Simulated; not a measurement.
**Li4Si: a trial structure relaxed**

Aim: relax a trial structure of Li4Si and see where it ends.

Method: DFT PBE, scalar-relativistic, plane waves, PAW.

### Step 1. Starting point

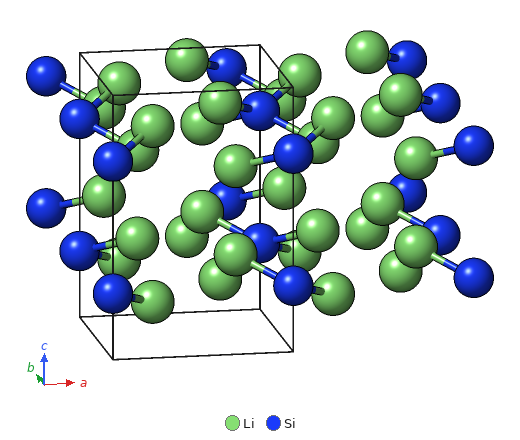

Start, viewed slightly off an axis; lithium green, silicon blue. 2×2×1 cells are drawn. Atoms on the faces are drawn again on the opposite ones.

Coordinates:

```cif
data_structure
_symmetry_space_group_name_H-M 'P 1'
_symmetry_Int_Tables_number 1
_cell_length_a 4.6210
_cell_length_b 4.6210
_cell_length_c 6.8482
_cell_angle_alpha 90.000
_cell_angle_beta 90.000
_cell_angle_gamma 90.000
_cell_volume 146.23
loop_
_atom_site_label
_atom_site_type_symbol
_atom_site_fract_x
_atom_site_fract_y
_atom_site_fract_z
_atom_site_occupancy
Li1 Li 0.27007 0.27007 0.16716 1
Li2 Li 0.72993 0.72993 0.16716 1
Li3 Li 0.72993 0.27007 0.66716 1
Li4 Li 0.27007 0.72993 0.66716 1
Li5 Li 0.72993 0.27007 0.33284 1
Li6 Li 0.27007 0.72993 0.33284 1
Li7 Li 0.27007 0.27007 0.83284 1
Li8 Li 0.72993 0.72993 0.83284 1
Si1 Si 0.00000 0.00000 0.25000 1
Si2 Si 0.00000 0.00000 0.75000 1
```

A structure generator made this guess: random cell by space group and Wyckoff sites (P4_2/mcm, No. 132). The dimensions are guesses.

### Step 2. Probe: one point on a coarse mesh

Contents of input.yaml:

```yaml
crystal:
  lattice:
    - [4.62098881, 0.0, 0.0]
    - [0.0, 4.62098881, 0.0]
    - [0.0, 0.0, 6.84821762]
  atoms:
    - { symbol: Li, position: [0.27007307, 0.27007307, 0.16716272] }
    - { symbol: Li, position: [0.72992693, 0.72992693, 0.16716272] }
    - { symbol: Li, position: [0.72992693, 0.27007307, 0.66716272] }
    - { symbol: Li, position: [0.27007307, 0.72992693, 0.66716272] }
    - { symbol: Li, position: [0.72992693, 0.27007307, 0.33283728] }
    - { symbol: Li, position: [0.27007307, 0.72992693, 0.33283728] }
    - { symbol: Li, position: [0.27007307, 0.27007307, 0.83283728] }
    - { symbol: Li, position: [0.72992693, 0.72992693, 0.83283728] }
    - { symbol: Si, position: [0.0, 0.0, 0.25] }
    - { symbol: Si, position: [0.0, 0.0, 0.75] }
basis:
  ecutwfc: 420
kpoints:
  mp_grid: { grid: [4, 4, 4] }
hamiltonian:
  xc: pbe
scf:
  occupations: { method: gaussian, width: 0.1 }
  lower_state_search: "off"
output:
  forces: true
  stress: true
  eigenvalues: true
```

Launch:

```console
dft run input.yaml --threads 1 --pin off --max-ram 2560MiB --backend cpu --events-out ev --progress --plain --runs-dir out
```

The log of the run, shortened:

```text
Warning: RAYON_NUM_THREADS=1 ignored (pool sized by the plan → 1); use --threads N
[...]
Pseudopotentials: kind: paw
Pseudopotential: Li, paw, valence charge 3, recommended cutoff 420 eV (normal), Li.paw
Pseudopotential: Si, paw, valence charge 4, recommended cutoff 420 eV (normal), Si.paw
Functional definition: PBE
[...]
Crystal: 10 atoms, lattice volume = 146.234 Å³
Basis set: ecut = 420 eV, 2855 PW (Γ), exchange–correlation on 64×64×96 points (8 copies of the dense FFT grid, shifted against one another)
Bands: 26, of which v1, the nominal top of the filled ones, is band 16 counted from 1 (15 counted from 0)
Symmetry: 16 space group operations
Space group: P42/mcm (ITA 132), of the structure as read, at distance tolerance 5.3e-5 Å
[...]
Fermi energy:    3.474659 eV
[...]
--- Forces (eV/Å), atoms counted from 1 ---
  atom   1  Li     3.12895003     3.12895003    -1.63585838
  atom   2  Li    -3.12895003    -3.12895003    -1.63585838
  atom   3  Li    -3.12895003     3.12895003    -1.63585838
  atom   4  Li     3.12895003    -3.12895003    -1.63585838
  atom   5  Li    -3.12895003     3.12895003     1.63585838
  atom   6  Li     3.12895003    -3.12895003     1.63585838
  atom   7  Li     3.12895003     3.12895003     1.63585838
  atom   8  Li    -3.12895003    -3.12895003     1.63585838
[...]
--- Stress (GPa, compression-positive) ---
       39.450771       0.000000       0.000000
        0.000000      39.450771       0.000000
        0.000000       0.000000      11.609551
  P = ⅓ Tr σ = 30.1704 GPa (301.704 kbar)
--- Band table (eV; the first three rows and the last of 18) ---
[... band rows left out ...]
[...]
```

Run time: 4.1 s. Hardware: 1 thread of AMD EPYC 7B13 (Zen 3), shared host; peak memory 0.43 GiB.

From the probe: pressure 30.2 GPa, largest force 4.72 eV/Å, gap on this mesh none (metal). A guess like this is first relaxed loosely on the coarse mesh.

(Continued in part 2 of 3.)
